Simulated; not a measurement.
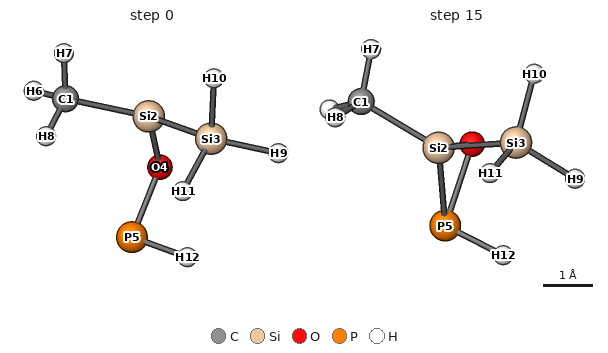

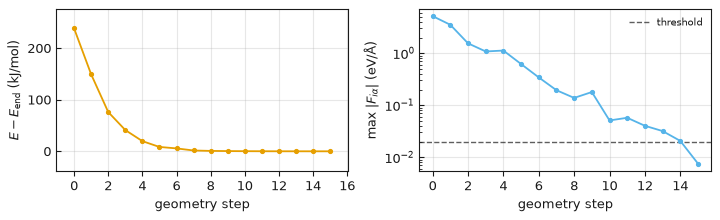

First and last geometry of a relaxation of CH7OPSi2, with the history of the run. The picture is a ball-and-stick view, seen from a free direction.

The run was meant to prepare an end point of a later path (hydrogen shift) calculation, from a guessed geometry; whether the relaxed structure still is that end point isn't judged here.

These are results of RKS PBE/def2-SVP, not measurements.

The input:
```yaml
crystal:
  periodic: [false, false, false]
  atoms:
    - { symbol: C, position_ang: [-1.2271, 0.2336, 1.3883] }
    - { symbol: Si, position_ang: [-0.2913, 0.9101, -0.0693] }
    - { symbol: Si, position_ang: [1.7693, -0.1494, -0.1221] }
    - { symbol: O, position_ang: [-0.9584, 0.9392, -1.4809] }
    - { symbol: P, position_ang: [-1.4297, -0.504, -1.9867] }
    - { symbol: H, position_ang: [-2.2839, 0.7203, 1.373] }
    - { symbol: H, position_ang: [-0.7739, 0.5568, 2.3271] }
    - { symbol: H, position_ang: [-1.3326, -0.7945, 1.3496] }
    - { symbol: H, position_ang: [2.5956, 0.3182, -1.2431] }
    - { symbol: H, position_ang: [2.5505, 0.205, 1.1529] }
    - { symbol: H, position_ang: [1.6279, -1.6284, -0.1384] }
    - { symbol: H, position_ang: [-0.1695, -0.8622, -2.5166] }
basis:
  gaussian: { orbitals: def2-SVP }
hamiltonian:
  xc: pbe
relax:
  f_tol: 0.02
  max_steps: 50
output:
  orbitals: {}
```

Launched with:
```bash
dft run input.yaml --threads 2 --pin off --max-ram 3072MiB --backend cpu --events-out ev --progress --plain --runs-dir out
```

Did the run converge, and what did it change?

Answer. It converged. The atom that moves furthest after the best rigid fit is Si2 (0.80 Å). By element the largest moves are Si 0.80 Å, H 0.75 Å, O 0.51 Å, P 0.47 Å, C 0.18 Å. Some distances before and after: Si2–P5 2.640 → 2.210 Å, O4–P5 1.600 → 1.779 Å, Si2–O4 1.562 → 1.722 Å, C1–H8 1.034 → 1.109 Å. Bond angles that change, for instance: Si2–O4–P5 113.2° → 78.2°, C1–Si2–Si3 107.4° → 118.5°, C1–Si2–O4 120.0° → 115.2°. The energy falls by 238.3 kJ/mol in 15 geometry steps. Largest force component: 5.2 eV/Å at the start, 0.0076 eV/Å at the end.

Time and hardware: the PBE/def2-SVP relaxation behind this (12 atoms in its input) took 17 s of wall time on 2 threads of AMD EPYC 9R45 (Zen 5), with a peak memory of 0.26 GiB. The host was shared with other jobs. The program was a development build.
